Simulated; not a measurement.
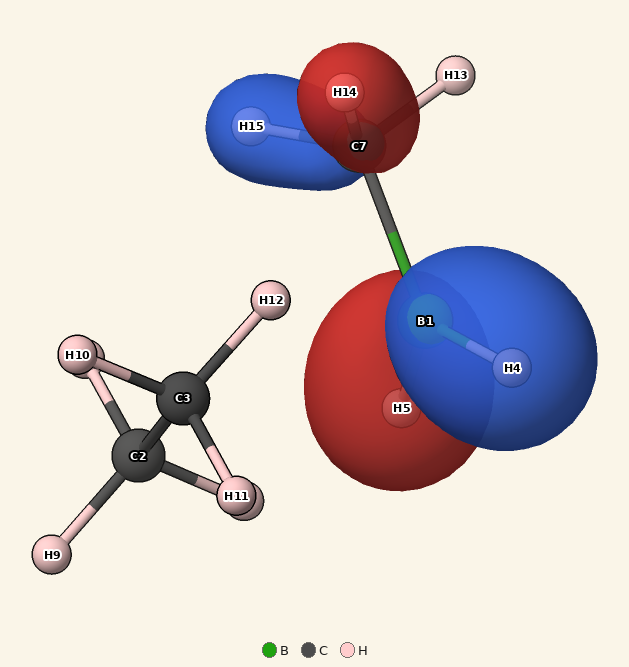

Figure. CH$_{5}$B···C$_{2}$H$_{6}$. One frontier orbital at ±0.2 Å⁻³ᐟ² (blue and red are the two phases), seen at an oblique angle.

The product side of a reaction path; geometry: PBE0-D4/def2-TZVP.

Method: RKS PBE0-D4/def2-TZVPP.

```xyz
15

B    -0.8163    1.4957   -0.5667
C     0.9271   -0.3732    1.1902
C     0.1011   -1.6458    1.1579
H    -1.7689    1.0755    0.0282
H    -0.2965    2.4972   -0.1616
H     1.5117   -0.2484    0.2761
C    -0.3571    0.8400   -1.8944
H     0.2919    0.5124    1.3098
H     1.6266   -0.3676    2.0297
H     0.7364   -2.5284    1.0514
H    -0.4800   -1.7661    2.0751
H    -0.6029   -1.6433    0.3226
H    -0.9698    1.3466   -2.6607
H    -0.5853   -0.2235   -1.9883
H     0.6821    1.0289   -2.1695
```

Which orbital is it: HOMO or LUMO?

The HOMO, at −8.93 eV. By Hirshfeld shares it lies mainly on B1 (about 35 %), H5 (about 20 %), H4 (about 20 %) and C7 (about 10 %).

Run time: the PBE0-D4/def2-TZVPP run behind this (15 atoms in its input) took 2.5 s on 4 threads of Arm Neoverse V1. Launch command: `dft run in.yaml --threads 4 --pin off --events-out ev --progress --plain --max-ram 9574MiB`. The host was shared, so the time is rough. The program was a development build.
